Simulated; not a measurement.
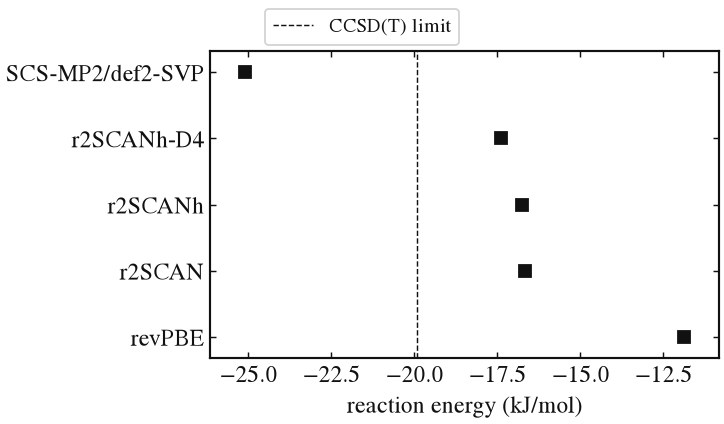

Electronic reaction energy of BNH₂F₂ (NB(F)F) + SiH₄O (O[SiH3]) → BSiH₃OF₂ (FB(F)O[SiH3]) + NH₃ (N) (SMILES in brackets) at several levels (functionals in def2-TZVPP unless a basis is named), isolated molecules at PBE0-D4 triple-zeta geometries, minima by their frequencies, no zero-point or thermal terms. The line is frozen-core CCSD(T) at the basis limit (MP2 extrapolated from triple and quadruple zeta, plus CCSD(T) less MP2 in a smaller set). No dispersion term is added to r2SCANh, r2SCAN and revPBE. The distance of SCS-MP2/def2-SVP to the limit includes basis error.

Q: Which level comes closest to the line (CCSD(T) limit), and which misses most?

A: Closest r2SCANh-D4 (−17.4 kJ/mol), against −19.9 kJ/mol; farthest revPBE (−11.9 kJ/mol).

Q: What range do the values span, the line included?

A: From −25.1 kJ/mol (SCS-MP2/def2-SVP) to −11.9 kJ/mol (revPBE).

Known limits of this run: one conformer of each flexible molecule.
